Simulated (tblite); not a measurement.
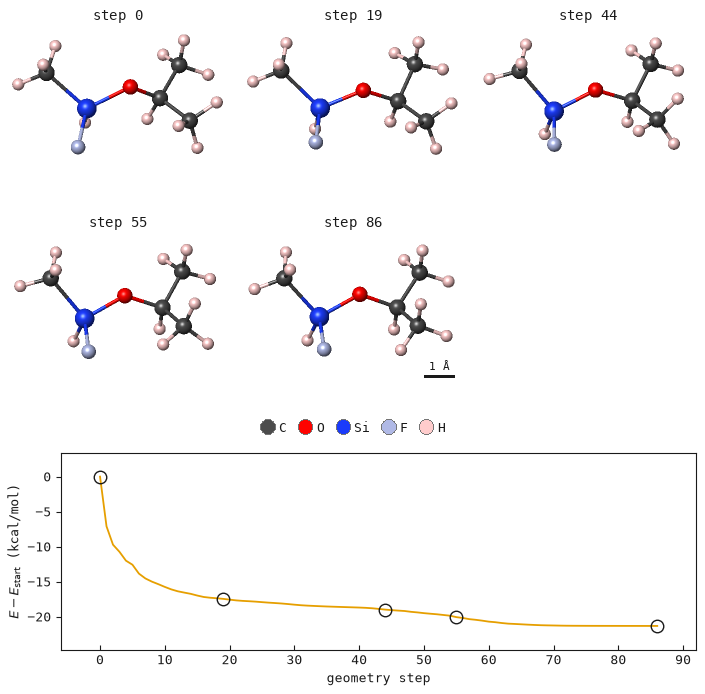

Frames of a relaxation of C4H11FOSi, marked on the history of the run. Style: ball-and-stick. Shown at a tilt.

Computed with GFN2-xTB geometry optimisation, gas phase (tblite 0.8.0). 

Q: Describe the path.

A: The largest move after the best rigid fit is that of an H atom, 1.36 Å. Largest moves by element: H 1.36 Å, O 0.80 Å, F 0.42 Å, C 0.30 Å, Si 0.20 Å. Among the contacts that change: O–Si 1.712 → 1.605 Å, F–Si 1.705 → 1.622 Å, C–H 1.124 → 1.087 Å, C–C 1.490 → 1.525 Å. Among the angles between lasting bonds that change: C–O–Si 112.3° → 132.3°, C–Si–H 107.3° → 116.8°, C–C–O 114.1° → 107.8°. Among other motions, groups turn about C–C by about 45°, O–Si by about 40°, C–O by about 40°. The energy falls by 21.3 kcal/mol in 86 geometry steps. Cost: 0.57 s on 1 thread of INTEL(R) XEON(R) PLATINUM 8581C CPU @ 2.10GHz, on a shared host. From step 0 to 19: O and H atoms move most (0.34 Å), energy −17.5 kcal/mol. From step 19 to 44: an H atom moves most (0.44 Å), energy −1.53 kcal/mol. From step 44 to 55: an H atom moves most (0.52 Å), energy −1.08 kcal/mol. From step 55 to 86: an H atom moves most (0.32 Å), energy −1.26 kcal/mol.

| step | E − E(0), kcal/mol |
| --- | --- |
| 0 | 0.00 |
| 1 | -7.10 |
| 2 | -9.72 |
| 3 | -10.74 |
| 4 | -12.00 |
| 5 | -12.58 |
| 6 | -13.85 |
| 7 | -14.54 |
| 8 | -14.99 |
| 9 | -15.36 |
| 10 | -15.75 |
| 14 | -16.74 |
| 18 | -17.37 |
| 22 | -17.74 |
| 26 | -17.99 |
| 30 | -18.28 |
| 34 | -18.51 |
| 38 | -18.64 |
| 42 | -18.80 |
| 46 | -19.13 |
| 50 | -19.49 |
| 54 | -19.86 |
| 58 | -20.45 |
| 62 | -20.90 |
| 66 | -21.14 |
| 70 | -21.26 |
| 74 | -21.30 |
| 78 | -21.31 |
| 82 | -21.32 |
| 86 | -21.32 |

Hardware: one thread of Intel Xeon Platinum 8581C. The machine was shared with other jobs.
